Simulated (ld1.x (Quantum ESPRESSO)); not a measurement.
Pseudopotential generation for Ta

Tantalum (Ta, Z = 73), core [Kr] 4d10 4f14, reference valence 5s2 5p6 5d3 6s2 6p0, valence charge 13. Level asked for: ultrasoft potential, PBE, scalar-relativistic, made with ld1.x (Quantum ESPRESSO) 7.5.

The input:
```
 &input
   title='Ta', zed=73., rel=1, dft='PBE', iswitch=3,
   config='[Xe] 4f14 5d3 6s2 6p0',
   nld=3, rlderiv=3.40, eminld=-7.0, emaxld=5.0, deld=0.02
 /
 &inputp
   pseudotype=3, tm=.true., lloc=-1, rcloc=2.65,
   nlcc=.true., new_core_ps=.true., rcore=1.25,
   file_pseudopw='Ta.UPF', file_wfcaegen='ae.wfc', file_wfcncgen='nc.wfc', file_beta='beta', file_chi='chi', file_wfcusgen='us.wfc'
 /
6
5S  1  0   2.00   0.00  2.05  2.20  0.0
6S  2  0   2.00   0.00  2.05  2.20  0.0
5P  2  1   6.00   0.00  2.25  2.40  0.0
6P  3  1   0.00   0.00  2.25  2.40  0.0
5D  3  2   3.00   0.00  2.35  3.15  0.0
5D  3  2   0.00   0.40  2.35  3.15  0.0
 &test
   configts(1)='5s2 5p6 5d3 6s2 6p0'
 /
```

Command:
```bash
ld1.x < Ta.in > Ta.out
```

Log:
```
     Program LD1 v.7.5
     --------------------------- All-electron run ----------------------------

     Ta
     scalar relativistic calculation

     atomic number is 73.00
     dft =PBE   lsd =0 sic =0 latt =0  beta=0.20 tr2=1.0E-14
     Exchange-correlation= PBE
                           (   1   4   3   4   0   0   0)
     mesh =1273 r(mesh) = 100.43799 a.u. xmin = -7.00 dx = 0.01250
     1 Ry =  13.60569312 eV, c = 137.03599908

     n l     nl                  e(Ry)          e(Ha)          e(eV)
     1 0     1S 1( 2.00)     -4951.7605     -2475.8802    -67372.1337
     2 0     2S 1( 2.00)      -850.7551      -425.3776    -11575.1131
     2 1     2P 1( 6.00)      -745.4767      -372.7383    -10142.7271
     3 0     3S 1( 2.00)      -194.8940       -97.4470     -2651.6676
     3 1     3P 1( 6.00)      -163.5864       -81.7932     -2225.7059
     4 0     4S 1( 2.00)       -39.7359       -19.8680      -540.6347
     4 1     4P 1( 6.00)       -29.4680       -14.7340      -400.9329
     3 2     3D 1(10.00)      -127.0809       -63.5405     -1729.0238
     5 0     5S 1( 2.00)        -5.3656        -2.6828       -73.0021
     5 1     5P 1( 6.00)        -2.8957        -1.4479       -39.3986
     4 2     4D 1(10.00)       -16.3309        -8.1655      -222.1936
     4 3     4F 1(14.00)        -1.8157        -0.9079       -24.7045
     5 2     5D 1( 3.00)        -0.2639        -0.1320        -3.5906
     6 0     6S 1( 2.00)        -0.4000        -0.2000        -5.4422
     6 1     6P 1( 0.00)        -0.1023        -0.0511        -1.3912

     final scf error:  1.8E-15 reached in  29 iterations

     Etot =  -31209.127620 Ry,  -15604.563810 Ha, -424621.813034 eV

     Ekin =   34296.311234 Ry,   17148.155617 Ha,  466625.085903 eV
     Encl =  -77083.937461 Ry,  -38541.968731 Ha,-1048780.397810 eV
     Eh   =   12208.679052 Ry,    6104.339526 Ha,  166107.540615 eV
     Exc  =    -630.180445 Ry,    -315.090222 Ha,   -8574.041741 eV

     normalization and overlap integrals

     s(1S/1S) =  1.000000  <r> =   0.0187  <r2> =    0.0005  r(max) =   0.0116
     s(2S/2S) =  1.000000  <r> =   0.0789  <r2> =    0.0074  r(max) =   0.0670
     s(2P/2P) =  1.000000  <r> =   0.0706  <r2> =    0.0061  r(max) =   0.0549
     s(3S/3S) =  1.000000  <r> =   0.2048  <r2> =    0.0479  r(max) =   0.1891
     s(3P/3P) =  1.000000  <r> =   0.2049  <r2> =    0.0487  r(max) =   0.1868
     s(4S/4S) =  1.000000  <r> =   0.4587  <r2> =    0.2376  r(max) =   0.4262
     s(4P/4P) =  1.000000  <r> =   0.4877  <r2> =    0.2706  r(max) =   0.4480
     s(3D/3D) =  1.000000  <r> =   0.1856  <r2> =    0.0404  r(max) =   0.1529
     s(5S/5S) =  1.000000  <r> =   1.1000  <r2> =    1.3609  r(max) =   0.9847
     s(5P/5P) =  1.000000  <r> =   1.2940  <r2> =    1.9028  r(max) =   1.1298
     s(4D/4D) =  1.000000  <r> =   0.5231  <r2> =    0.3173  r(max) =   0.4593
     s(4F/4F) =  1.000000  <r> =   0.6395  <r2> =    0.5210  r(max) =   0.4424
     s(5D/5D) =  1.000000  <r> =   2.2575  <r2> =    6.3202  r(max) =   1.5833
     s(6S/6S) =  1.000000  <r> =   3.2994  <r2> =   12.4368  r(max) =   2.7789
     s(6P/6P) =  1.000000  <r> =   4.9596  <r2> =   28.8401  r(max) =   3.8944

     ------------------------ End of All-electron run ------------------------

     --------------------- Generating US pseudopotential ---------------------

      Generating local potential from pseudized AE potential:
      Matching radius rcloc =   2.6500

      Local pseudo, rcloc= 2.677 Estimated cut-off energy=     3.42 Ry

      Computing core charge for nlcc:

       r > 1.26 : true rho core
      Core charge pseudized with two Bessel functions
      Integrated core pseudo-charge :   9.28

      Wfc   5S  rcut= 2.033  Using Troullier-Martins method
      Wfc-us  5S rcutus= 2.191  Estimated cut-off energy=    12.13 Ry

      Wfc   6S  rcut= 2.033  Using Troullier-Martins method
      Wfc-us  6S rcutus= 2.191  Estimated cut-off energy=    24.71 Ry

      Wfc   5P  rcut= 2.247  Using Troullier-Martins method
      Wfc-us  5P rcutus= 2.422  Estimated cut-off energy=    15.00 Ry

      Wfc   6P  rcut= 2.247  Using Troullier-Martins method
      Wfc-us  6P rcutus= 2.422  Estimated cut-off energy=    28.13 Ry

      Wfc   5D  rcut= 2.362  Using Troullier-Martins method
      Wfc-us  5D rcutus= 3.188  Estimated cut-off energy=    11.53 Ry

      Wfc   5D  rcut= 2.362  Using Troullier-Martins method
      Wfc-us  5D rcutus= 3.188  Estimated cut-off energy=    20.32 Ry

       Warning: n=1, l=0 expected 0 nodes, found 1
       Setting wfc to zero for this iteration
       (This warning will only be printed once per wavefunction)

       Warning: n=2, l=1 expected 0 nodes, found 1
       Setting wfc to zero for this iteration
       (This warning will only be printed once per wavefunction)

       Zero norm: self consistency problem; state:  2 (l=  1, j=0.0)

     ------------------- End of pseudopotential generation -------------------

     --------------------------- All-electron run ----------------------------

     Ta
     scalar relativistic calculation

     atomic number is 73.00
     dft =PBE   lsd =0 sic =0 latt =0  beta=0.20 tr2=1.0E-14
     Exchange-correlation= PBE
                           (   1   4   3   4   0   0   0)
     mesh =1273 r(mesh) = 100.43799 a.u. xmin = -7.00 dx = 0.01250
     1 Ry =  13.60569312 eV, c = 137.03599908

     n l     nl                  e(Ry)          e(Ha)          e(eV)
     1 0     1S 1( 2.00)     -4951.7605     -2475.8802    -67372.1337
     2 0     2S 1( 2.00)      -850.7551      -425.3776    -11575.1131
     2 1     2P 1( 6.00)      -745.4767      -372.7383    -10142.7271
     3 0     3S 1( 2.00)      -194.8940       -97.4470     -2651.6676
     3 1     3P 1( 6.00)      -163.5864       -81.7932     -2225.7059
     4 0     4S 1( 2.00)       -39.7359       -19.8680      -540.6347
     4 1     4P 1( 6.00)       -29.4680       -14.7340      -400.9329
     3 2     3D 1(10.00)      -127.0809       -63.5405     -1729.0238
     5 0     5S 1( 2.00)        -5.3656        -2.6828       -73.0021
     5 1     5P 1( 6.00)        -2.8957        -1.4479       -39.3986
     4 2     4D 1(10.00)       -16.3309        -8.1655      -222.1936
     4 3     4F 1(14.00)        -1.8157        -0.9079       -24.7045
     5 2     5D 1( 3.00)        -0.2639        -0.1320        -3.5906
     6 0     6S 1( 2.00)        -0.4000        -0.2000        -5.4422
     6 1     6P 1( 0.00)        -0.1023        -0.0511        -1.3912

     final scf error:  1.8E-15 reached in  29 iterations

     Etot =  -31209.127620 Ry,  -15604.563810 Ha, -424621.813034 eV

     Ekin =   34296.311234 Ry,   17148.155617 Ha,  466625.085903 eV
     Encl =  -77083.937461 Ry,  -38541.968731 Ha,-1048780.397810 eV
     Eh   =   12208.679052 Ry,    6104.339526 Ha,  166107.540615 eV
     Exc  =    -630.180445 Ry,    -315.090222 Ha,   -8574.041741 eV

     normalization and overlap integrals

     s(1S/1S) =  1.000000  <r> =   0.0187  <r2> =    0.0005  r(max) =   0.0116
     s(2S/2S) =  1.000000  <r> =   0.0789  <r2> =    0.0074  r(max) =   0.0670
     s(2P/2P) =  1.000000  <r> =   0.0706  <r2> =    0.0061  r(max) =   0.0549
     s(3S/3S) =  1.000000  <r> =   0.2048  <r2> =    0.0479  r(max) =   0.1891
     s(3P/3P) =  1.000000  <r> =   0.2049  <r2> =    0.0487  r(max) =   0.1868
     s(4S/4S) =  1.000000  <r> =   0.4587  <r2> =    0.2376  r(max) =   0.4262
     s(4P/4P) =  1.000000  <r> =   0.4877  <r2> =    0.2706  r(max) =   0.4480
     s(3D/3D) =  1.000000  <r> =   0.1856  <r2> =    0.0404  r(max) =   0.1529
     s(5S/5S) =  1.000000  <r> =   1.1000  <r2> =    1.3609  r(max) =   0.9847
     s(5P/5P) =  1.000000  <r> =   1.2940  <r2> =    1.9028  r(max) =   1.1298
     s(4D/4D) =  1.000000  <r> =   0.5231  <r2> =    0.3173  r(max) =   0.4593
     s(4F/4F) =  1.000000  <r> =   0.6395  <r2> =    0.5210  r(max) =   0.4424
     s(5D/5D) =  1.000000  <r> =   2.2575  <r2> =    6.3202  r(max) =   1.5833
     s(6S/6S) =  1.000000  <r> =   3.2994  <r2> =   12.4368  r(max) =   2.7789
     s(6P/6P) =  1.000000  <r> =   4.9596  <r2> =   28.8401  r(max) =   3.8944

     ------------------------ End of All-electron run ------------------------

     Computing logarithmic derivative in   3.41545
       Zero norm: self consistency problem; state:  1 (l=  0, j=0.0)
       Zero norm: self consistency problem; state:  2 (l=  1, j=0.0)

       Warning: n=3, l=2 expected 0 nodes, found 1
       Setting wfc to zero for this iteration
       (This warning will only be printed once per wavefunction)

       Zero norm: self consistency problem; state:  3 (l=  2, j=0.0)

 %%%%%%%%%%%%%%%%%%%%%%%%%%%%%%%%%%%%%%%%%%%%%%%%%%%%%%%%%%%%%%%%%%%%%%%%%%%%%%
     Error in routine chargeps (1):
     negative rho
 %%%%%%%%%%%%%%%%%%%%%%%%%%%%%%%%%%%%%%%%%%%%%%%%%%%%%%%%%%%%%%%%%%%%%%%%%%%%%%

     stopping ...
```

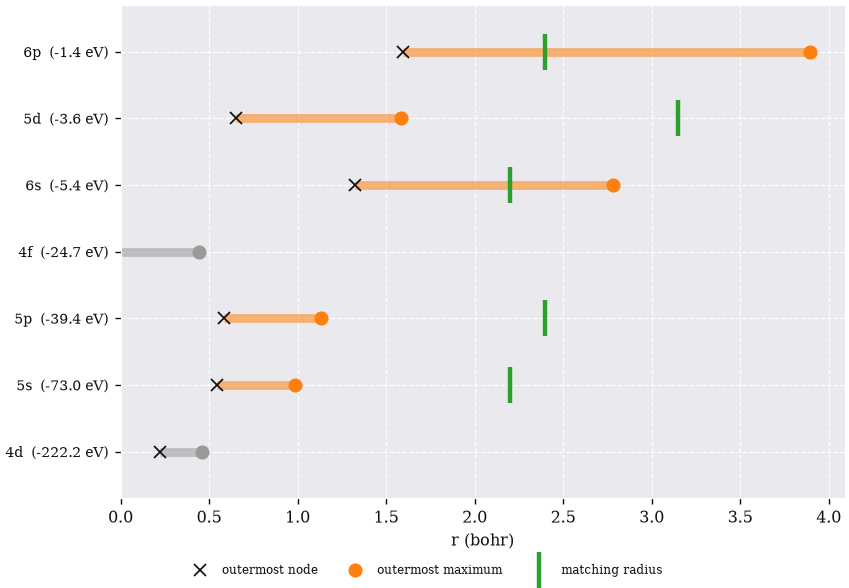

Outer shells of the all-electron reference atom: each bar runs from the outermost node (or the nucleus) to the outermost maximum of u(r); the tick is the radius chosen for the pseudo-wave. Shells without a tick have no pseudo-wave of their own. Levels, nodes and maxima are from ld1.x, scalar-relativistic.

- Radii against the shells: 5s: 2.20 bohr, outside the maximum; 5p: 2.40 bohr, outside the maximum; 6s: 2.20 bohr, between node and maximum; 5d: 3.15 bohr, outside the maximum; 6p: 2.40 bohr, between node and maximum.

What the run reported:

- outcome: ended with an error
- hardware: 1 CPU thread, shared host
- wall time: 0.63 s

Diagnosis:

The generator stopped with the message “chargeps: negative rho”. In words: the spherical valence density built from the smooth waves and the augmentation charge turned negative at some radius.
